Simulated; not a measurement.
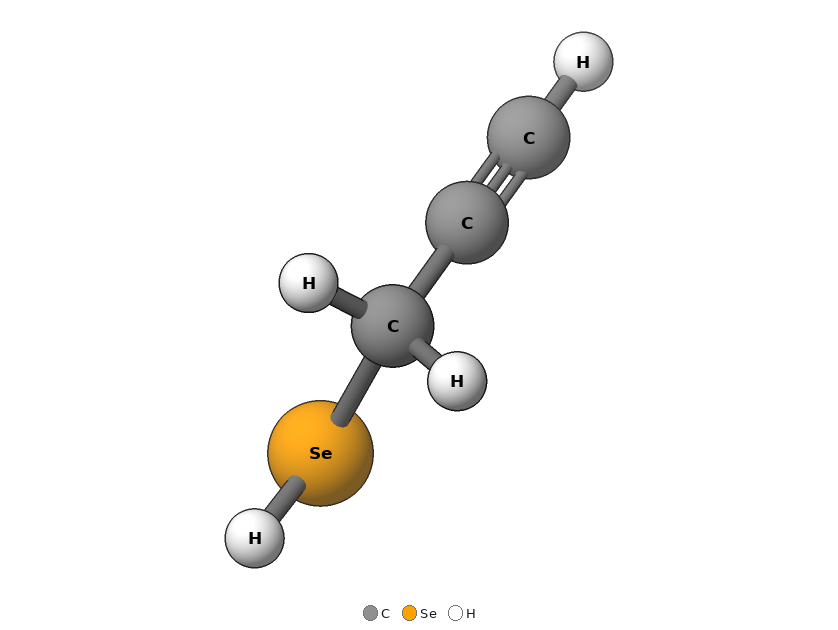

The picture shows the input geometry.

Input:

```yaml
crystal:
  periodic: [false, false, false]
  atoms:
    - {symbol: C, position_ang: [-0.695333, 1.661427, -1.110996]}
    - {symbol: C, position_ang: [-0.202914, 0.837825, -0.390541]}
    - {symbol: C, position_ang: [0.376562, -0.169146, 0.462577]}
    - {symbol: Se, position_ang: [-0.282648, -1.944177, -0.095027]}
    - {symbol: H, position_ang: [-1.128264, 2.397836, -1.745681]}
    - {symbol: H, position_ang: [0.089510, -0.008365, 1.501739]}
    - {symbol: H, position_ang: [1.463563, -0.166623, 0.381729]}
    - {symbol: H, position_ang: [0.471626, -2.665779, 0.940398]}
basis:
  gaussian: {orbitals: def2-SVP}
magnetization: {spin_polarized: true, initial_magnetization: 0}
hamiltonian: {xc: {name: BLYP}, dispersion: d3bjatm}
md: {timestep: 1 fs, n_steps: 20, ensemble: nvt_nose_hoover, temperature: 300, initial_velocities: maxwell_boltzmann, seed: 0}
```

It was started with:

```sh
dft run in.yaml --threads 2 --pin off --events-out ev --progress --plain --max-ram 4352MiB
```

Output (its end):

```
mean field -68512.62823835 eV, -2517.7926482318 hartree, gradient 2.2e-5 eV, S^2 0.000000; 1 other end points of the search recorded, 0 dependent functions left out
the calculation of the forces begins
reference -68512.62853462 eV, -2517.7926591198 hartree; 28, 28 occupied and 66, 66 virtual orbitals, 1052 factors
md step    20: t =    20.00 fs  T =   219.7 K  F+E_penalty+E_count = -68512.98538595 eV  E_kin = 0.170392 eV  conserved = -68512.81693089 eV  (33 SCF iters, 3 dispersion substeps)
Total energy: -68512.98568223 eV, -2517.8057840522 hartree
Atom 0 at    -0.697404     1.734013    -1.113962 Å, force     0.311745    -0.931482     0.241938 eV/Å
Atom 1 at    -0.217290     0.838244    -0.406896 Å, force    -0.540065     1.394191    -0.527206 eV/Å
Atom 2 at     0.406069    -0.131043     0.486217 Å, force    -1.447710     0.251805     0.221244 eV/Å
Atom 3 at    -0.285608    -1.963366    -0.096227 Å, force     0.912535    -0.399940     1.133925 eV/Å
Atom 4 at    -1.122278     2.432344    -1.842514 Å, force     0.195922    -0.276810     0.454340 eV/Å
Atom 5 at     0.117017     0.058333     1.563180 Å, force     0.170873    -0.217639    -0.661964 eV/Å
Atom 6 at     1.474580    -0.042414     0.367908 Å, force     1.024014    -0.317924     0.026542 eV/Å
Atom 7 at     0.503407    -2.711744     1.032132 Å, force    -0.627313     0.497800    -0.888818 eV/Å
Dipole moment:     0.143844     0.080841     0.145180 e Å
```

The run converged.

The run behind this (8 atoms in its input) took 51 s on 2 threads of Arm Neoverse V1. The host was shared with other jobs. The program was a development build.
